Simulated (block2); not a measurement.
**DMRG/STO-3G run of SrF (SMILES [F][Sr])**

Aim: the vertical ionisation energy of SrF at DMRG/STO-3G, from 2 runs. 

The calculation is run with block2 0.5.4.

5 further runs of the same task are left out: 1 that didn't finish, 4 set aside as unsound or not needed.

## 1. The system as given

The species is SrF (2 atoms), meant as a doublet with charge 0. As SMILES, `[F][Sr]`. The shape is that of a PBE0-D4/def2-TZVP optimisation.

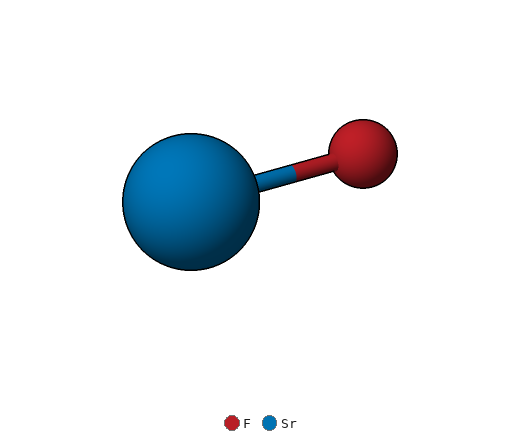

The structure, seen from a chosen angle (fluorine red, strontium blue).

## 2. The energy at DMRG/STO-3G

Input file dmrg.py:

```python
import numpy as np
from pyscf import cc, dft, gto, mcscf, mp, scf
from pyblock2._pyscf.ao2mo import integrals as itg
from pyblock2.driver.core import DMRGDriver, SymmetryTypes

geom = [
    ("F", (0.000000, 0.000000, -0.069330)),
    ("Sr", (-0.000000, -0.000000, 2.012350)),
]
mol = gto.M(
    atom=geom,
    basis="sto-3g",
    spin=1,
    verbose=3,
)
print("basis functions          = %d" % (mol.nao))
mf = scf.ROHF(mol)
mf.conv_tol = 1e-10
mf.max_cycle = 200
mf.kernel()
if not mf.converged:
    mf = mf.newton().run(mf.mo_coeff, mf.mo_occ)
print(f"E(HF)                    = {mf.e_tot:.10f}")
# single-reference ladder for comparison
ref = scf.UHF(mol).run(mf.make_rdm1(), conv_tol=1e-10)
pt = mp.MP2(ref, frozen=15).run()
mycc = cc.CCSD(ref, frozen=15)
mycc.max_cycle = 150
mycc.kernel()
print("MP2 total energy         = %.10f" % (pt.e_tot))
if mycc.converged:
    print(f"E(CCSD)                  = {mycc.e_tot:.10f}")
    print("E(CCSD(T))               = %.10f" % (mycc.e_tot + mycc.ccsd_t()))
# a few density functionals on the same geometry and basis
ks = dft.UKS(mol, xc="revpbe").set(conv_tol=1e-9, verbose=3).run(mf.make_rdm1())
if ks.converged:
    print("E(revPBE)                = %.8f" % (ks.e_tot))
ks = dft.UKS(mol, xc="r2scan").set(conv_tol=1e-9, verbose=3).run(mf.make_rdm1())
if ks.converged:
    print("E(r2SCAN)                = %.8f" % (ks.e_tot))
ks = dft.UKS(mol, xc="m06l").set(conv_tol=1e-9, verbose=3).run(mf.make_rdm1())
if ks.converged:
    print("E(M06-L)                 = %.8f" % (ks.e_tot))
# CCSD natural orbitals
occ_no, mo = mcscf.addons.make_natural_orbitals(cc.CCSD(mf.to_uhf(), frozen=15).run())
mf.mo_coeff = mo
ncas, n_elec, spin, ecore, h1e, g2e, orb_sym = itg.get_rhf_integrals(mf, ncore=15, ncas=12, pg_symm=False, g2e_symm=1)
dmrg = DMRGDriver(scratch="./tmp", symm_type=SymmetryTypes.SU2, stack_mem=1500 << 20, n_threads=1)
# order the orbitals along the chain
idx = dmrg.orbital_reordering(h1e, g2e, method="fiedler")
print("orbital order:", idx.tolist())
h1e = h1e[np.ix_(idx, idx)]
g2e = g2e[np.ix_(idx, idx, idx, idx)]
orb_sym = np.array(orb_sym)[idx]
dmrg.initialize_system(n_sites=ncas, n_elec=n_elec, spin=spin, orb_sym=orb_sym)
mpo = dmrg.get_qc_mpo(h1e=h1e, g2e=g2e, ecore=ecore, iprint=0)
occs = np.array([1.8] * 8 + [1.0] * 1 + [0.2] * 3)[idx]
psi = dmrg.get_random_mps(tag="GS", bond_dim=50, nroots=1, occs=occs)
bond_dims = [50] * 4 + [100] * 2
noises = [0.0001] * 4 + [1e-05] * 2 + [0]
thrds = [1e-08] * 6
e = dmrg.dmrg(mpo, psi, n_sweeps=12, tol=1e-06, bond_dims=bond_dims, noises=noises, thrds=thrds, iprint=1)
ms, dws, es = dmrg.get_dmrg_results()
print("max discarded weight     = %.3e" % (dws[-1]))
print("final energy             = %.10f" % (e))
dm1 = dmrg.get_1pdm(psi)
print("NOONs                    =", np.round(np.linalg.eigvalsh(dm1)[::-1], 5).tolist())
c_act = mf.mo_coeff[:, 15:27][:, idx]
dm_ao = c_act @ dm1 @ c_act.T + 2 * mf.mo_coeff[:, :15] @ mf.mo_coeff[:, :15].T
print("dipole moment (debye)    =", np.round(scf.hf.dip_moment(mol, dm_ao, verbose=0), 4).tolist())
print("largest bipartite entropy = %.4f" % (max(dmrg.get_bipartite_entanglement(psi))))
# exact diagonalisation in the same space
ci = mcscf.CASCI(mf, 12, (9, 8))
ci.fix_spin_(ss=0.75)
ci.fcisolver.conv_tol = 1e-10
ci.fcisolver.max_cycle = 200
ci.kernel()
print(f"exact diagonalisation    = {ci.e_tot:.10f}")
```

The run is started by

```console
$ python dmrg.py
```

The log of the run:

```text
basis functions          = 27
converged SCF energy = -3197.06350747405
E(HF)                    = -3197.0635074740
converged SCF energy = -3197.06848183227  <S^2> = 0.80033293  2S+1 = 2.049715
E(UMP2) = -3197.09602686652  E_corr = -0.0275450342476886
E(SCS-UMP2) = -3197.0958821525  E_corr = -0.0274003202274852
E(UCCSD) = -3197.108337543722  E_corr = -0.03985571145026365
MP2 total energy         = -3197.0960268665
E(CCSD)                  = -3197.1083375437
UCCSD(T) correction = -0.00387553551032713
E(CCSD(T))               = -3197.1122130792
converged SCF energy = -3198.6086181178  <S^2> = 0.75232333  2S+1 = 2.002322
E(revPBE)                = -3198.60861812
converged SCF energy = -3198.94661213457  <S^2> = 0.75463206  2S+1 = 2.0046267
E(r2SCAN)                = -3198.94661213
converged SCF energy = -3198.95191073616  <S^2> = 0.75178964  2S+1 = 2.0017888
E(M06-L)                 = -3198.95191074
E(UCCSD) = -3197.106021365506  E_corr = -0.04251389146015035
orbital order: [6, 5, 1, 7, 8, 9, 10, 11, 2, 0, 4, 3]

Sweep =    0 | Direction =  forward | Bond dimension =   50 | Noise =  1.00e-04 | Dav threshold =  1.00e-08
Time elapsed =      0.528 | E =   -3197.1063134307 | DW = 1.24800e-06

Sweep =    1 | Direction = backward | Bond dimension =   50 | Noise =  1.00e-04 | Dav threshold =  1.00e-08
Time elapsed =      1.234 | E =   -3197.1121597359 | DE = -5.85e-03 | DW = 1.17226e-05

Sweep =    2 | Direction =  forward | Bond dimension =   50 | Noise =  1.00e-04 | Dav threshold =  1.00e-08
Time elapsed =      1.892 | E =   -3197.1133262171 | DE = -1.17e-03 | DW = 1.97050e-05

Sweep =    3 | Direction = backward | Bond dimension =   50 | Noise =  1.00e-04 | Dav threshold =  1.00e-08
Time elapsed =      2.502 | E =   -3197.1133647268 | DE = -3.85e-05 | DW = 2.54778e-05

Sweep =    4 | Direction =  forward | Bond dimension =  100 | Noise =  1.00e-05 | Dav threshold =  1.00e-08
Time elapsed =      3.613 | E =   -3197.1134732439 | DE = -1.09e-04 | DW = 2.18689e-07

Sweep =    5 | Direction = backward | Bond dimension =  100 | Noise =  1.00e-05 | Dav threshold =  1.00e-08
Time elapsed =      5.137 | E =   -3197.1134898571 | DE = -1.66e-05 | DW = 1.62374e-06

Sweep =    6 | Direction =  forward | Bond dimension =  100 | Noise =  0.00e+00 | Dav threshold =  1.00e-07
Time elapsed =      6.491 | E =   -3197.1134908477 | DE = -9.91e-07 | DW = 1.30617e-06

max discarded weight     = 1.306e-06
final energy             = -3197.1134908477
NOONs                    = [1.99969, 1.99909, 1.99802, 1.99746, 1.99746, 1.98015, 1.98015, 1.92884, 1.01623, 0.03814, 0.03239, 0.03238]
dipole moment (debye)    = [0.0, -0.0, 1.9075]
largest bipartite entropy = 0.4088
CASCI E = -3197.11350029170  E(CI) = -70.5271110804465  S^2 = 0.7500000
exact diagonalisation    = -3197.1135002917
```

Wall time 19 s (1 thread of Arm Neoverse V1, shared host); peak memory 0.3 GiB.

## 3. The singlet cation: the energy at DMRG/STO-3G

Input file run_dmrg.py:

```python
import numpy as np
from pyscf import cc, dft, gto, mp, scf
from pyblock2._pyscf.ao2mo import integrals as itg
from pyblock2.driver.core import DMRGDriver, SymmetryTypes
from scipy.stats import linregress

mol = gto.M(atom="""
F      0.00000000     0.00000000    -0.13101471
Sr     0.00000000     0.00000000     3.80279037
""", basis="sto-3g", unit="bohr", charge=1, spin=0, verbose=3)
print("basis functions = %d" % (mol.nao))
mf = scf.UHF(mol)
mf.conv_tol = 1e-10
mf.max_cycle = 200
mf.kernel()
if not mf.converged:
    mf = mf.newton().run(mf.mo_coeff, mf.mo_occ)
for _ in range(5):
    mo, _, ok, _ = mf.stability(return_status=True)
    if ok:
        break
    mf.kernel(mf.make_rdm1(mo, mf.mo_occ))
print("E(HF) = %.10f" % (mf.e_tot))
print(f"reference S^2 = {mf.spin_square()[0]:.4f}")
ref = mf
pt = mp.MP2(ref, frozen=15).run()
mycc = cc.CCSD(ref, frozen=15)
mycc.max_cycle = 150
mycc.kernel()
print(f"E(MP2) = {pt.e_tot:.10f}")
if mycc.converged:
    print("CCSD total energy = %.10f" % (mycc.e_tot))
    print(f"E(CCSD(T)) = {mycc.e_tot + mycc.ccsd_t():.10f}")
ks = dft.UKS(mol, xc="revpbe").set(conv_tol=1e-9, verbose=3).run(mf.make_rdm1())
if ks.converged:
    print(f"E(revPBE) = {ks.e_tot:.8f}")
ks = dft.UKS(mol, xc="r2scan").set(conv_tol=1e-9, verbose=3).run(mf.make_rdm1())
if ks.converged:
    print(f"E(r2SCAN) = {ks.e_tot:.8f}")
ks = dft.UKS(mol, xc="m06l").set(conv_tol=1e-9, verbose=3).run(mf.make_rdm1())
if ks.converged:
    print(f"E(M06-L) = {ks.e_tot:.8f}")
ncas, n_elec, spin, ecore, h1e, g2e, orb_sym = itg.get_uhf_integrals(mf, ncore=15, ncas=12, pg_symm=False, g2e_symm=8)
drv = DMRGDriver(scratch="./tmp", symm_type=SymmetryTypes.SZ, stack_mem=1500 << 20, n_threads=1)
drv.initialize_system(n_sites=ncas, n_elec=n_elec, spin=spin, orb_sym=orb_sym)
mpo = drv.get_qc_mpo(h1e=h1e, g2e=g2e, ecore=ecore, iprint=0)
mps = drv.get_random_mps(tag="GS", bond_dim=75, nroots=1)
bond_dims = [75] * 3 + [112] * 4 + [150] * 2
noises = [0.0001] * 3 + [0.0001] * 4 + [1e-05] * 2 + [0]
thrds = [1e-07] * 9
e = drv.dmrg(mpo, mps, n_sweeps=15, tol=1e-07, bond_dims=bond_dims, noises=noises, thrds=thrds, iprint=2)
ms, dws, es = drv.get_dmrg_results()
print("discarded weight = %.3e" % (dws[-1]))
print("E(final) = %.10f" % (e))
dm1 = drv.get_1pdm(mps)
print("NOONs =", np.round(np.concatenate([np.linalg.eigvalsh(x)[::-1] for x in dm1]), 5).tolist())
print("single-orbital entropies =", np.round(drv.get_orbital_entropies(mps, orb_type=1), 4).tolist())
print(f"largest bipartite entropy = {max(drv.get_bipartite_entanglement(mps)):.4f}")
mps = drv.adjust_mps(mps, dot=2)[0]
back = [90, 75, 60, 45]
drv.dmrg(mpo, mps, n_sweeps=4 * len(back), tol=0, bond_dims=[m for m in back for _ in range(4)], noises=[0] * (4 * len(back)), thrds=[1e-9] * (4 * len(back)), iprint=1)
ms, dws, es = drv.get_dmrg_results()
ms, dws, es = ms[3::4], dws[3::4], np.array(es)[3::4, 0]
fit = linregress(dws, es)
print("bond dimensions =", np.round(ms, 1).tolist())
print("DW(M) =", np.round(dws, 12).tolist())
print("E(M) =", np.round(es, 9).tolist())
print(f"extrapolated energy = {fit.intercept:.8f}")
print("extrapolation error = %.3e" % (abs(fit.intercept - es.min()) / 5))
```

The run is started by

```console
$ python run_dmrg.py
```

The log of the run:

```text
basis functions = 27
converged SCF energy = -3197.00336370189  <S^2> = 7.3150375e-12  2S+1 = 1
<class 'pyscf.scf.uhf.UHF'> wavefunction has an internal instability
converged SCF energy = -3197.02590931308  <S^2> = 0.75757248  2S+1 = 2.0075582
<class 'pyscf.scf.uhf.UHF'> wavefunction is stable in the internal stability analysis
E(HF) = -3197.0259093131
reference S^2 = 0.7576
E(UMP2) = -3197.03919891753  E_corr = -0.013289604458393
E(SCS-UMP2) = -3197.03867396847  E_corr = -0.0127646553942426
E(UCCSD) = -3197.067079597174  E_corr = -0.04117028409829876
E(MP2) = -3197.0391989175
CCSD total energy = -3197.0670795972
UCCSD(T) correction = -0.00119118355953006
E(CCSD(T)) = -3197.0682707807

WARN: HOMO -0.150541652743937 >= LUMO -0.152019304732584

WARN: HOMO -0.162634343949916 >= LUMO -0.166482270850519

converged SCF energy = -3198.52503861097  <S^2> = 1.948024e-10  2S+1 = 1
E(revPBE) = -3198.52503861

WARN: HOMO -0.0618509495518938 >= LUMO -0.0612993757622637

converged SCF energy = -3198.86304957358  <S^2> = 0.017865356  2S+1 = 1.0351142
E(r2SCAN) = -3198.86304957

WARN: HOMO -0.116729738144717 >= LUMO -0.116538046029127

converged SCF energy = -3198.86940197456  <S^2> = 1.3610446e-11  2S+1 = 1
E(M06-L) = -3198.86940197
Environment initialization | Nsites =    12 | Center =     0
 INIT-R <-- Site =    9 ..  Bmem =   400 B Rmem =   400 B T = 0.00
 INIT-R <-- Site =    8 ..  Bmem = 14.8 KB Rmem = 14.8 KB T = 0.00
 INIT-R <-- Site =    7 ..  Bmem =  263 KB Rmem =  263 KB T = 0.01
 INIT-R <-- Site =    6 ..  Bmem = 4.83 MB Rmem =  554 KB T = 0.03
 INIT-R <-- Site =    5 ..  Bmem = 10.4 MB Rmem =  634 KB T = 0.05
 INIT-R <-- Site =    4 ..  Bmem = 11.8 MB Rmem =  870 KB T = 0.37
 INIT-R <-- Site =    3 ..  Bmem = 9.26 MB Rmem =  637 KB T = 0.08
 INIT-R <-- Site =    2 ..  Bmem = 6.67 MB Rmem =  393 KB T = 0.07
[... 9 lines left out ...]
 --> Site =    3-   4 .. Mmps =   75 Ndav =  30 E =  -3194.2198210356 Error = 4.66e-10 FLOPS = 1.90e+09 Tdav = 0.11 T = 0.20
[... 21 lines left out ...]
 <-- Site =    5-   6 .. Mmps =   75 Ndav =   7 E =  -3197.0685801398 Error = 1.09e-06 FLOPS = 3.28e+09 Tdav = 0.07 T = 0.35
[... 21 lines left out ...]
 --> Site =    7-   8 .. Mmps =   75 Ndav =   7 E =  -3197.0694525303 Error = 9.97e-05 FLOPS = 3.55e+09 Tdav = 0.08 T = 0.14
[... 21 lines left out ...]
 <-- Site =    1-   2 .. Mmps =  112 Ndav =   1 E =  -3197.0699040601 Error = 2.25e-19 FLOPS = 1.33e+09 Tdav = 0.00 T = 0.03
[... 30 lines left out ...]
 <-- Site =   10-  11 .. Mmps =    4 Ndav =   1 E =  -3197.0700093068 Error = 0.00e+00 FLOPS = 6.81e+08 Tdav = 0.00 T = 0.00
[... 21 lines left out ...]
 --> Site =    2-   3 .. Mmps =   42 Ndav =   1 E =  -3197.0700623462 Error = 0.00e+00 FLOPS = 2.05e+09 Tdav = 0.00 T = 0.04
[... 21 lines left out ...]
 <-- Site =    6-   7 .. Mmps =  150 Ndav =   4 E =  -3197.0701494439 Error = 1.37e-06 FLOPS = 4.06e+09 Tdav = 0.31 T = 0.79
[... 21 lines left out ...]
 --> Site =    6-   7 .. Mmps =  150 Ndav =   3 E =  -3197.0702156282 Error = 1.92e-06 FLOPS = 4.10e+09 Tdav = 0.33 T = 1.05
[... 21 lines left out ...]
 <-- Site =    2-   3 .. Mmps =   87 Ndav =   1 E =  -3197.0702204738 Error = 5.74e-20 FLOPS = 2.34e+09 Tdav = 0.00 T = 0.07
[... 21 lines left out ...]
 --> Site =   10-  11 .. Mmps =   43 Ndav =   1 E =  -3197.0702225687 Error = 2.35e-20 FLOPS = 5.67e+08 Tdav = 0.00 T = 0.02
[... 14 lines left out ...]
 <-- Site =    5-   6 .. Mmps =  150 Ndav =   3 E =  -3197.0702232909 Error = 1.73e-08 FLOPS = 3.88e+09 Tdav = 0.21 T = 0.91
 <-- Site =    4-   5 .. Mmps =  150 Ndav =   2 E =  -3197.0702233171 Error = 2.06e-18 FLOPS = 3.59e+09 Tdav = 0.07 T = 0.26
 <-- Site =    3-   4 .. Mmps =  131 Ndav =   2 E =  -3197.0702233202 Error = 9.99e-20 FLOPS = 3.40e+09 Tdav = 0.03 T = 0.15
 <-- Site =    2-   3 .. Mmps =   87 Ndav =   1 E =  -3197.0702233202 Error = 6.93e-20 FLOPS = 2.35e+09 Tdav = 0.00 T = 0.07
 <-- Site =    1-   2 .. Mmps =   41 Ndav =   1 E =  -3197.0702233202 Error = 5.90e-20 FLOPS = 1.06e+09 Tdav = 0.00 T = 0.03
 <-- Site =    0-   1 .. Mmps =   19 Ndav =   1 E =  -3197.0702233202 Error = 1.33e-20 FLOPS = 1.87e+08 Tdav = 0.00 T = 0.01
[... 9 lines left out ...]
E(final) = -3197.0702299118
[... 16 lines left out ...]
Sweep =    4 | Direction =  forward | Bond dimension =   75 | Noise =  0.00e+00 | Dav threshold =  1.00e-09
Time elapsed =      7.289 | E =   -3197.0698885128 | DE = 1.16e-04 | DW = 1.61548e-04

Sweep =    5 | Direction = backward | Bond dimension =   75 | Noise =  0.00e+00 | Dav threshold =  1.00e-09
Time elapsed =      8.414 | E =   -3197.0698885129 | DE = -1.17e-10 | DW = 1.61534e-04

Sweep =    6 | Direction =  forward | Bond dimension =   75 | Noise =  0.00e+00 | Dav threshold =  1.00e-09
Time elapsed =      9.475 | E =   -3197.0698421417 | DE = 4.64e-05 | DW = 1.33678e-04

Sweep =    7 | Direction = backward | Bond dimension =   75 | Noise =  0.00e+00 | Dav threshold =  1.00e-09
Time elapsed =     10.593 | E =   -3197.0698421417 | DE = -9.99e-12 | DW = 1.33678e-04

Sweep =    8 | Direction =  forward | Bond dimension =   60 | Noise =  0.00e+00 | Dav threshold =  1.00e-09
Time elapsed =     11.526 | E =   -3197.0695393365 | DE = 3.03e-04 | DW = 4.14263e-04

Sweep =    9 | Direction = backward | Bond dimension =   60 | Noise =  0.00e+00 | Dav threshold =  1.00e-09
Time elapsed =     12.382 | E =   -3197.0695306828 | DE = 8.65e-06 | DW = 4.10741e-04

Sweep =   10 | Direction =  forward | Bond dimension =   60 | Noise =  0.00e+00 | Dav threshold =  1.00e-09
Time elapsed =     13.220 | E =   -3197.0692823273 | DE = 2.48e-04 | DW = 2.29440e-04

Sweep =   11 | Direction = backward | Bond dimension =   60 | Noise =  0.00e+00 | Dav threshold =  1.00e-09
Time elapsed =     14.077 | E =   -3197.0692822177 | DE = 1.10e-07 | DW = 2.29394e-04

Sweep =   12 | Direction =  forward | Bond dimension =   45 | Noise =  0.00e+00 | Dav threshold =  1.00e-09
Time elapsed =     14.776 | E =   -3197.0686791179 | DE = 6.03e-04 | DW = 7.52233e-04

Sweep =   13 | Direction = backward | Bond dimension =   45 | Noise =  0.00e+00 | Dav threshold =  1.00e-09
Time elapsed =     15.349 | E =   -3197.0685984463 | DE = 8.07e-05 | DW = 7.31267e-04

Sweep =   14 | Direction =  forward | Bond dimension =   45 | Noise =  0.00e+00 | Dav threshold =  1.00e-09
Time elapsed =     15.918 | E =   -3197.0681457631 | DE = 4.53e-04 | DW = 4.38551e-04

Sweep =   15 | Direction = backward | Bond dimension =   45 | Noise =  0.00e+00 | Dav threshold =  1.00e-09
Time elapsed =     16.491 | E =   -3197.0681432855 | DE = 2.48e-06 | DW = 4.37636e-04

bond dimensions = [90, 75, 60, 45]
DW(M) = [5.1026073e-05, 0.000133677674, 0.000229394183, 0.000437636135]
E(M) = [-3197.07000463, -3197.069842142, -3197.069282218, -3197.068143286]
extrapolated energy = -3197.07038523
extrapolation error = 7.612e-05
```

Run time: 53 s. Hardware: 1 thread of Arm Neoverse V1, shared host; peak memory 0.4 GiB.

## 4. What came out

Level: DMRG/STO-3G, 15 core orbitals frozen.

| quantity | value |
| --- | --- |
| run 1, DMRG/STO-3G: total energy | -3197.11349 Eh |
| run 1, DMRG/STO-3G: dipole moment (of the density that the program reports) | 1.91 D |
| singlet cation: total energy | -3197.07023 Eh |
| vertical ionisation energy (to the singlet cation), in doubt | 1.177 eV |

**Reading.** Removing an electron at fixed nuclei costs 1.18 eV (27 kcal/mol). This ionisation energy lies far from the orbital energy or is small for a neutral ground state: the minimal basis may be the cause, the hole may sit in another orbital, or the first species is not in its lowest state. Only the singlet of the ionised species was computed; a triplet could lie lower. In a minimal basis such a difference can be off by several eV, whatever the method. Relativity is left out (run 1, DMRG/STO-3G) although the molecule holds a heavy atom. Relativity is left out (singlet cation) although the molecule holds a heavy atom.
